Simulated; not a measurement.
# Y2AsN: how the settings move a single-point run

Question: which choices in the input matter for Y2AsN? The cell is built on a prototype (ordering on rocksalt) and needn't be the phase found in nature.

Method: reference: DFT, HSE06, plane waves, PAW.

1 further run of the same task is left out (for a known fault of the program).

### 1 Starting point

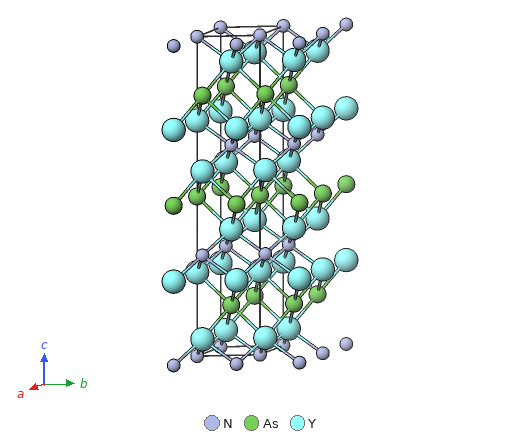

Start, viewed slightly off an axis; nitrogen light blue, arsenic green, yttrium light teal. 2×2×1 cells are drawn. Atoms on the faces are drawn again on the opposite ones. The cell drawn here is the conventional one.

Coordinates:

```cif
data_structure
_symmetry_space_group_name_H-M 'R-3m:H'
_symmetry_Int_Tables_number 166
_cell_length_a 3.7367
_cell_length_b 3.7367
_cell_length_c 19.0269
_cell_angle_alpha 90.000
_cell_angle_beta 90.000
_cell_angle_gamma 120.000
_cell_volume 230.08
loop_
_atom_site_label
_atom_site_type_symbol
_atom_site_symmetry_multiplicity
_atom_site_Wyckoff_symbol
_atom_site_fract_x
_atom_site_fract_y
_atom_site_fract_z
_atom_site_occupancy
N1 N 3 a 0.00000 0.00000 0.00000 1
As1 As 3 b 0.66667 0.33333 0.83333 1
Y1 Y 6 c 0.33333 0.66667 0.92918 1
```

### 2 The reference run

File input.yaml:

```yaml
crystal:
  lattice:
    - [1.8683493353, 1.0786919917, 6.3423112172]
    - [-1.8683493353, 1.0786919917, 6.3423112172]
    - [0.0, -2.1573839834, 6.3423112172]
  atoms:
    - { symbol: "N", position: [1.0, 0.0, 0.0] }
    - { symbol: As, position: [0.5, 0.5, 0.5] }
    - { symbol: "Y", position: [0.2625107609, 0.2625107609, 0.2625107609] }
    - { symbol: "Y", position: [0.7374892391, 0.7374892391, 0.7374892391] }
kpoints:
  mp_grid: { grid: [4, 4, 4] }
hamiltonian:
  xc: hse06
scf:
  occupations: { method: fermi_dirac, width: 0.02 }
  n_extra_bands: 5
output:
  forces: true
  stress: true
  eigenvalues: true
```

Started as:

```console
$ dft run input.yaml --threads 4 --pin off --max-ram 3686MiB --backend cpu --events-out ev --progress --plain --runs-dir out
```

Log, cut to the lines that bear on the results:

```text
Warning: output.stress: scf.convergence.dr2_threshold = 1e-7 eV (the SCF's general default) is looser than the 4e-10 eV advised for a printed stress (1e-10 eV for each atom of the cell: 4). What an SCF threshold leaves in a stress goes as its square root, and in the free energy as the [...]
Warning: output.stress: scf.exx.energy_threshold = 1e-6 eV is looser than the 4e-8 eV advised for a stress under a hybrid functional (1e-8 eV for each atom of the cell: 4). Every SCF of the exchange loop can meet its threshold on dr2 while the loop round them stops early: no threshold on [...]
Warning: RAYON_NUM_THREADS=4 ignored (pool sized by the plan → 4); use --threads N
[...]
scf.n_extra_bands = 5 over 21 filled bands (N_el = 42.0): the run solves 26 bands
[...]
Pseudopotentials: kind: paw
Pseudopotential: N, paw, valence charge 5, recommended cutoff 420 eV (normal), N.paw
Pseudopotential: As, paw, valence charge 15, recommended cutoff 420 eV (normal), As.paw
Pseudopotential: Y, paw, valence charge 11, recommended cutoff 420 eV (normal), Y.paw
Functional definition: HSE06
[...]
Crystal: 4 atoms, lattice volume = 76.693 Å³
Basis set: ecut = 420 eV, 1491 PW (Γ), FFT grids on a1−a3, a2−a3, a3, exchange–correlation on 50×50×90 points (8 copies of the dense FFT grid, shifted against one another)
Bands: 26, of which v1, the nominal top of the filled ones, is band 21 counted from 1 (20 counted from 0)
Symmetry: 12 space group operations
Space group: R-3m (ITA 166), of the structure as read, at distance tolerance 4.2e-5 Å
k-points: 13 of 64
[...]
SCF iter   1: F=—  HF=-12943.134102 eV  |F-HF|=—  |Δ(HF+E_count)|=         —  Δρ=3.05e-3  dr2=1.85e-2  ethr=1.77e-3  ⟨swp⟩=5.5  Hψ=1344  notcnv=0
[...]
Frozen-core exchange: fock
[...]
SCF 2 stopped early in 6 iterations: F = -12949.436009 eV  dr2 = 2.10e-6
[...]
hybrid outer 1: dexx = +2.338e-2 eV, tail = 5.57e-5 eV
[...]
Frozen-core exchange: fock
[...]
SCF iter   5: F=-12949.436252 eV  HF=-12949.436252 eV  |F-HF|=4.37e-10  |Δ(HF+E_count)|=   3.59e-9  Δρ=1.63e-6  dr2=8.92e-10  ethr=2.79e-11  ⟨swp⟩=4.6  Hψ=792  notcnv=0  defer=2
[...]
hybrid outer 2: dexx = +8.440e-7 eV, tail = 1.78e-8 eV, Δε = 1.71e-3 eV (about 4.23e-5 eV left of the loop's levels), ΔF = 1.83e-3 eV/Å (tail 5.28e-4)
hybrid SCF converged: 2 outer / 11 inner (+8 warm-up), last move |dexx| = 8.44e-7 eV, tail = 1.78e-8 eV
Stability not checked: this state was not tested for a lower state beside it, because the functional holds exact exchange (a hybrid, or Hartree-Fock), whose exchange loop this test does not read (fock_operator; see scf.lower_state_search)
Free energy (F): -12949.436252 eV
Frozen-core exchange: fock
[...]
E sigma→0 (E₀):  -12949.435550 eV
Entropy (-TS):   -0.001406 eV (-0.351 meV/atom)
Fermi energy:    11.724309 eV
[...]
--- Forces (eV/Å), atoms counted from 1 ---
  atom   1  N      0.00000000    -0.00000000     0.00000000
  atom   2  As    -0.00000000     0.00000000     0.00000000
  atom   3  Y      0.00000000     0.00000000    -0.04167228
  atom   4  Y      0.00000000    -0.00000000     0.04167228
[...]
--- Stress (GPa, compression-positive) ---
       -0.165896       0.000000      -0.000000
        0.000000      -0.165896       0.000000
       -0.000000       0.000000      -0.962278
  P = ⅓ Tr σ = -0.4314 GPa (-4.314 kbar)
--- Band table (eV; the first three rows and the last of 13) ---
  k-point 0: bands = ["-33.7538", "-33.6871", "-26.0941", "-26.0941", "-26.0833", "-26.0770", "-26.0770", "-12.8784", "-12.2794", "-12.2794", "-12.2574", "-12.2180", "-12.2180", "-3.3344", "0.0530", "6.2109", "8.2311", "8.2311", "10.8439", "12.2075", "12.2075", "13.6400", "13.9857", [...]
[...]
```

Run time: 21 s. Hardware: 4 threads of Arm Neoverse V1, shared host; peak memory 1.5 GiB.

### 3 Variant: mp_grid.grid [6, 6, 6], xc r2scan

input.yaml: that of step 2 with these lines changed.

```diff
@@ -11,5 +11,5 @@
 kpoints:
-  mp_grid: { grid: [4, 4, 4] }
+  mp_grid: { grid: [6, 6, 6] }
 hamiltonian:
-  xc: hse06
+  xc: r2scan
 scf:
```

Started as:

```console
$ dft run input.yaml --threads 4 --pin off --max-ram 3686MiB --backend cpu --events-out ev --progress --plain --runs-dir out
```

Log, cut to the lines that bear on the results:

```text
Warning: RAYON_NUM_THREADS=4 ignored (pool sized by the plan → 4); use --threads N
[...]
scf.n_extra_bands = 5 over 21 filled bands (N_el = 42.0): the run solves 26 bands
[...]
[... 1 set-up line as earlier in the session ...]
Pseudopotential: N, paw, valence charge 5, recommended cutoff 500 eV (meta_gga), N.paw
Pseudopotential: As, paw, valence charge 15, recommended cutoff 500 eV (meta_gga), As.paw
Pseudopotential: Y, paw, valence charge 11, recommended cutoff 500 eV (meta_gga), Y.paw
Functional definition: r2SCAN
[...]
Crystal: 4 atoms, lattice volume = 76.693 Å³
Basis set: ecut = 500 eV, 1955 PW (Γ), FFT grids on a1−a3, a2−a3, a3, exchange–correlation on 120×120×200 points (64 copies of the dense FFT grid, shifted against one another)
Bands: 26, of which v1, the nominal top of the filled ones, is band 21 counted from 1 (20 counted from 0)
[... 1 set-up line as earlier in the session ...]
[...]
SCF iter   9: F=-12975.517937 eV  HF=-12975.517937 eV  |F-HF|=4.73e-8  |Δ(HF+E_count)|=   1.37e-7  Δρ=7.50e-6  dr2=7.45e-8  dr2_τ=8.05e-10  ethr=2.38e-10  ⟨swp⟩=7.7  Hψ=3300  notcnv=0
[...]
SCF converged after 9 iterations
Free energy (F): -12975.517937 eV
[...]
E sigma→0 (E₀):  -12975.517189 eV
Entropy (-TS):   -0.001496 eV (-0.374 meV/atom)
Fermi energy:    11.735046 eV
[...]
--- Forces (eV/Å), atoms counted from 1 ---
  atom   1  N      0.00000000    -0.00000000     0.00000000
  atom   2  As     0.00000000    -0.00000000    -0.00000000
  atom   3  Y      0.00000000     0.00000000    -0.06141614
  atom   4  Y      0.00000000    -0.00000000     0.06141614
[...]
--- Stress (GPa, compression-positive) ---
        0.371660       0.000000      -0.000000
        0.000000       0.371660       0.000000
       -0.000000      -0.000000      -0.179714
  P = ⅓ Tr σ = 0.1879 GPa (1.879 kbar)
--- Band table (eV; the first three rows and the last of 32) ---
[... band rows left out ...]
[...]
```

It took 3.5 s on 4 threads of Arm Neoverse V1, shared host; peak memory 0.61 GiB.

A change of functional puts the total energy on another scale; the pressure goes from -0.4 to 0.2 GPa. The k-point mesh changed too. Cost: 9 SCF cycles against 19, 3.5 s against 21 s.

### 4 Changing settings: exchange pbe, correlation pbe, coeff 0.35

input.yaml: that of step 2 with these lines changed.

```diff
@@ -13,3 +13,3 @@
 hamiltonian:
-  xc: hse06
+  xc: { exchange: pbe, correlation: pbe, exx: { coeff: 0.35 } }
 scf:
```

Started as:

```console
$ dft run input.yaml --threads 4 --pin off --max-ram 3686MiB --backend cpu --events-out ev --progress --plain --runs-dir out
```

Log, cut to the lines that bear on the results:

```text
Warning: output.stress: scf.convergence.dr2_threshold = 1e-7 eV (the SCF's general default) is looser than the 4e-10 eV advised for a printed stress (1e-10 eV for each atom of the cell: 4). What an SCF threshold leaves in a stress goes as its square root, and in the free energy as the [...]
Warning: output.stress: scf.exx.energy_threshold = 1e-6 eV is looser than the 4e-8 eV advised for a stress under a hybrid functional (1e-8 eV for each atom of the cell: 4). Every SCF of the exchange loop can meet its threshold on dr2 while the loop round them stops early: no threshold on [...]
Warning: RAYON_NUM_THREADS=4 ignored (pool sized by the plan → 4); use --threads N
[...]
scf.n_extra_bands = 5 over 21 filled bands (N_el = 42.0): the run solves 26 bands
[...]
[... 4 set-up lines as earlier in the session ...]
Functional definition: unnamed
[...]
Crystal: 4 atoms, lattice volume = 76.693 Å³
[...]
hybrid outer 4: dexx = +2.465e-9 eV, tail = 1.21e-9 eV, Δε = 8.28e-5 eV (about 1.63e-5 eV left of the loop's levels), ΔF = 9.19e-5 eV/Å (tail 2.67e-4)
hybrid SCF converged: 4 outer / 29 inner (+8 warm-up), last move |dexx| = 2.47e-9 eV, tail = 1.21e-9 eV
Stability not checked: this state was not tested for a lower state beside it, because the functional holds exact exchange (a hybrid, or Hartree-Fock), whose exchange loop this test does not read (fock_operator; see scf.lower_state_search)
Free energy (F): -12951.395618 eV
Frozen-core exchange: fock
[...]
E sigma→0 (E₀):  -12951.394912 eV
Entropy (-TS):   -0.001411 eV (-0.353 meV/atom)
Fermi energy:    11.406156 eV
[...]
--- Forces (eV/Å), atoms counted from 1 ---
  atom   1  N      0.00000000    -0.00000000    -0.00000000
  atom   2  As     0.00000000     0.00000000    -0.00000000
  atom   3  Y      0.00000000     0.00000000    -0.05813031
  atom   4  Y      0.00000000    -0.00000000     0.05813031
[...]
--- Stress (GPa, compression-positive) ---
       -0.682943       0.000000      -0.000000
        0.000000      -0.682943      -0.000000
       -0.000000       0.000000      -1.512499
  P = ⅓ Tr σ = -0.9595 GPa (-9.595 kbar)
--- Band table (eV; the first three rows and the last of 13) ---
[... band rows left out ...]
[...]
```

Run time: 26 s. Hardware: 4 threads of Arm Neoverse V1, shared host; peak memory 1.5 GiB.

A change of functional puts the total energy on another scale; the pressure goes from -0.4 to -1.0 GPa. At this fixed cell a lower pressure means that this functional prefers a smaller volume than the reference.

### 5 Variant: exchange pbe, correlation pbe, coeff 0.15, omega 0.5

input.yaml: that of step 2 with these lines changed.

```diff
@@ -13,3 +13,3 @@
 hamiltonian:
-  xc: hse06
+  xc: { exchange: pbe, correlation: pbe, exx: { coeff: 0.15, omega: 0.5 } }
 scf:
```

Started as:

```console
$ dft run input.yaml --threads 4 --pin off --max-ram 3686MiB --backend cpu --events-out ev --progress --plain --runs-dir out
```

Log, cut to the lines that bear on the results:

```text
Warning: output.stress: scf.convergence.dr2_threshold = 1e-7 eV (the SCF's general default) is looser than the 4e-10 eV advised for a printed stress (1e-10 eV for each atom of the cell: 4). What an SCF threshold leaves in a stress goes as its square root, and in the free energy as the [...]
Warning: output.stress: scf.exx.energy_threshold = 1e-6 eV is looser than the 4e-8 eV advised for a stress under a hybrid functional (1e-8 eV for each atom of the cell: 4). Every SCF of the exchange loop can meet its threshold on dr2 while the loop round them stops early: no threshold on [...]
Warning: RAYON_NUM_THREADS=4 ignored (pool sized by the plan → 4); use --threads N
[...]
scf.n_extra_bands = 5 over 21 filled bands (N_el = 42.0): the run solves 26 bands
[...]
[... 5 set-up lines as earlier in the session ...]
[...]
Crystal: 4 atoms, lattice volume = 76.693 Å³
[...]
hybrid outer 2: dexx = +2.324e-8 eV, tail = 4.35e-10 eV, Δε = 5.36e-4 eV (about 7.01e-6 eV left of the loop's levels), ΔF = 1.44e-3 eV/Å (tail 1.50e-4)
hybrid SCF converged: 2 outer / 15 inner (+8 warm-up), last move |dexx| = 2.32e-8 eV, tail = 4.35e-10 eV
Stability not checked: this state was not tested for a lower state beside it, because the functional holds exact exchange (a hybrid, or Hartree-Fock), whose exchange loop this test does not read (fock_operator; see scf.lower_state_search)
Free energy (F): -12946.703887 eV
Frozen-core exchange: fock
[...]
E sigma→0 (E₀):  -12946.702398 eV
Entropy (-TS):   -0.002978 eV (-0.745 meV/atom)
Fermi energy:    11.862908 eV
[...]
--- Forces (eV/Å), atoms counted from 1 ---
  atom   1  N      0.00000000     0.00000000    -0.00000000
  atom   2  As     0.00000000     0.00000000    -0.00000000
  atom   3  Y      0.00000000     0.00000000     0.04812947
  atom   4  Y      0.00000000    -0.00000000    -0.04812947
[...]
--- Stress (GPa, compression-positive) ---
        0.435264       0.000000      -0.000000
        0.000000       0.435264      -0.000000
       -0.000000       0.000000       0.103121
  P = ⅓ Tr σ = 0.3245 GPa (3.245 kbar)
--- Band table (eV; the first three rows and the last of 13) ---
[... band rows left out ...]
[...]
```

It took 20 s on 4 threads of Arm Neoverse V1, shared host; peak memory 1.6 GiB.

A change of functional puts the total energy on another scale; the pressure goes from -0.4 to 0.3 GPa. At this fixed cell a higher pressure means that this functional prefers a larger volume than the reference.

### 6 Variant: ecutwfc 250

input.yaml: that of step 2 with these lines changed.

```diff
@@ -21 +21,3 @@
   eigenvalues: true
+basis:
+  ecutwfc: 250
```

Started as:

```console
$ dft run input.yaml --threads 4 --pin off --max-ram 3686MiB --backend cpu --events-out ev --progress --plain --runs-dir out
```

Log, cut to the lines that bear on the results:

```text
Warning: basis.ecutwfc = 250 eV is below the records' recommended 420 eV, and the density's cutoff is lower with it unless basis.ecutrho_ratio is high enough to keep the records' density cutoff: compare with a run at a higher cutoff
Warning: output.stress: scf.convergence.dr2_threshold = 1e-7 eV (the SCF's general default) is looser than the 4e-10 eV advised for a printed stress (1e-10 eV for each atom of the cell: 4). What an SCF threshold leaves in a stress goes as its square root, and in the free energy as the [...]
Warning: output.stress: scf.exx.energy_threshold = 1e-6 eV is looser than the 4e-8 eV advised for a stress under a hybrid functional (1e-8 eV for each atom of the cell: 4). Every SCF of the exchange loop can meet its threshold on dr2 while the loop round them stops early: no threshold on [...]
Warning: RAYON_NUM_THREADS=4 ignored (pool sized by the plan → 4); use --threads N
[...]
scf.n_extra_bands = 5 over 21 filled bands (N_el = 42.0): the run solves 26 bands
[...]
[... 4 set-up lines as earlier in the session ...]
[...]
hybrid outer 1: dexx = +2.273e-2 eV, tail = 6.28e-5 eV
[...]
Frozen-core exchange: fock
[...]
SCF iter   6: F=-12947.747035 eV  HF=-12947.747035 eV  |F-HF|=1.40e-10  |Δ(HF+E_count)|=   1.13e-9  Δρ=5.60e-7  dr2=1.96e-10  ethr=8.98e-12  ⟨swp⟩=3.8  Hψ=737  notcnv=0  defer=1
[...]
hybrid outer 2: dexx = +1.423e-6 eV, tail = 1.58e-8 eV, Δε = 4.27e-3 eV (about 8.13e-5 eV left of the loop's levels), ΔF = 5.90e-4 eV/Å (tail 1.57e-4)
hybrid SCF converged: 2 outer / 12 inner (+8 warm-up), last move |dexx| = 1.42e-6 eV, tail = 1.58e-8 eV
Stability not checked: this state was not tested for a lower state beside it, because the functional holds exact exchange (a hybrid, or Hartree-Fock), whose exchange loop this test does not read (fock_operator; see scf.lower_state_search)
Free energy (F): -12947.747036 eV
Frozen-core exchange: fock
[...]
E sigma→0 (E₀):  -12947.746333 eV
Entropy (-TS):   -0.001406 eV (-0.351 meV/atom)
Fermi energy:    11.727001 eV
[...]
--- Forces (eV/Å), atoms counted from 1 ---
  atom   1  N      0.00000000     0.00000000     0.00000000
  atom   2  As     0.00000000     0.00000000     0.00000000
  atom   3  Y     -0.00000000     0.00000000    -0.12722866
  atom   4  Y      0.00000000    -0.00000000     0.12722866
[...]
--- Stress (GPa, compression-positive) ---
        0.423470       0.000000      -0.000000
        0.000000       0.423470       0.000000
       -0.000000       0.000000      -0.644440
  P = ⅓ Tr σ = 0.0675 GPa (0.675 kbar)
--- Band table (eV; the first three rows and the last of 13) ---
[... band rows left out ...]
[...]
```

Wall time 10 s (4 threads of Arm Neoverse V1, shared host); peak memory 0.78 GiB.

Changing the cutoff moves the energy by +422.3 meV/atom, and the pressure goes from -0.4 to 0.1 GPa and the largest force goes from 0.04 to 0.13 eV/Å. The lower cutoff gives the higher energy: the smaller basis describes the state less well. The log warns that the cutoff is under what these potentials recommend, so the shift is basis error. Cost: 20 SCF cycles against 19, 10 s against 21 s.

### 7 Variant: occupations.method cold, occupations.width 0.05

input.yaml: that of step 2 with these lines changed.

```diff
@@ -15,3 +15,3 @@
 scf:
-  occupations: { method: fermi_dirac, width: 0.02 }
+  occupations: { method: cold, width: 0.05 }
   n_extra_bands: 5
```

Started as:

```console
$ dft run input.yaml --threads 4 --pin off --max-ram 3686MiB --backend cpu --events-out ev --progress --plain --runs-dir out
```

Log, cut to the lines that bear on the results:

```text
Warning: output.stress: scf.convergence.dr2_threshold = 1e-7 eV (the SCF's general default) is looser than the 4e-10 eV advised for a printed stress (1e-10 eV for each atom of the cell: 4). What an SCF threshold leaves in a stress goes as its square root, and in the free energy as the [...]
Warning: output.stress: scf.exx.energy_threshold = 1e-6 eV is looser than the 4e-8 eV advised for a stress under a hybrid functional (1e-8 eV for each atom of the cell: 4). Every SCF of the exchange loop can meet its threshold on dr2 while the loop round them stops early: no threshold on [...]
Warning: RAYON_NUM_THREADS=4 ignored (pool sized by the plan → 4); use --threads N
[...]
scf.n_extra_bands = 5 over 21 filled bands (N_el = 42.0): the run solves 26 bands
[...]
[... 5 set-up lines as earlier in the session ...]
[...]
Crystal: 4 atoms, lattice volume = 76.693 Å³
[...]
hybrid outer 2: dexx = +8.560e-7 eV, tail = 1.77e-8 eV, Δε = 1.70e-3 eV (about 4.17e-5 eV left of the loop's levels), ΔF = 1.95e-3 eV/Å (tail 5.15e-4)
hybrid SCF converged: 2 outer / 11 inner (+8 warm-up), last move |dexx| = 8.56e-7 eV, tail = 1.77e-8 eV
Stability not checked: this state was not tested for a lower state beside it, because the functional holds exact exchange (a hybrid, or Hartree-Fock), whose exchange loop this test does not read (fock_operator; see scf.lower_state_search)
Free energy (F): -12949.435393 eV
Frozen-core exchange: fock
[...]
E sigma→0 (E₀):  -12949.435211 eV
Entropy (-TS):   -0.000547 eV (-0.137 meV/atom)
Fermi energy:    11.726132 eV
[...]
--- Forces (eV/Å), atoms counted from 1 ---
  atom   1  N      0.00000000     0.00000000     0.00000000
  atom   2  As    -0.00000000    -0.00000000    -0.00000000
  atom   3  Y      0.00000000     0.00000000    -0.04166490
  atom   4  Y      0.00000000    -0.00000000     0.04166490
[...]
--- Stress (GPa, compression-positive) ---
       -0.165916       0.000000      -0.000000
        0.000000      -0.165916       0.000000
       -0.000000       0.000000      -0.962312
  P = ⅓ Tr σ = -0.4314 GPa (-4.314 kbar)
--- Band table (eV; the first three rows and the last of 13) ---
[... band rows left out ...]
[...]
```

It took 21 s on 4 threads of Arm Neoverse V1, shared host; peak memory 1.5 GiB.

Changing the smearing leaves the energy as it was (+0.1 meV/atom).

### 8 Side by side

```csv
run,ending,energy change,pressure (GPa),gap (eV),force (eV/Å),cycles,time
reference,converged,0,-0.4,0.00,0.04,19,21 s
"1: mp_grid.grid [6, 6, 6], xc r2scan",converged,not comparable,0.2,0.00,0.06,9,3.5 s
"2: exchange pbe, correlation pbe, coeff 0.35",converged,not comparable,-1.0,0.00,0.06,37,26 s
"3: exchange pbe, correlation pbe, coeff 0.15, omega 0.5",converged,not comparable,0.3,0.00,0.05,23,20 s
4: ecutwfc 250,converged,+422.3 meV/atom,0.1,0.00,0.13,20,10 s
"5: occupations.method cold, occupations.width 0.05",converged,+0.1 meV/atom (σ→0),-0.4,0.00,0.04,19,21 s
```

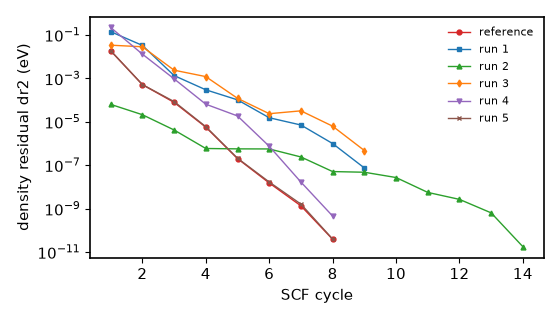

Residual by cycle in the longest SCF loop of each run; runs are numbered as in the table.

What this shows: Run 4 ran under the cutoff that the potentials recommend, as the log warns, so basis error is mixed into its values, and swamps them where the cutoff is far short. Of the variants the dearest is «exchange pbe, correlation pbe, coeff 0.35» (26 s), the cheapest «mp_grid.grid [6, 6, 6], xc r2scan» (3.5 s), on a shared host.
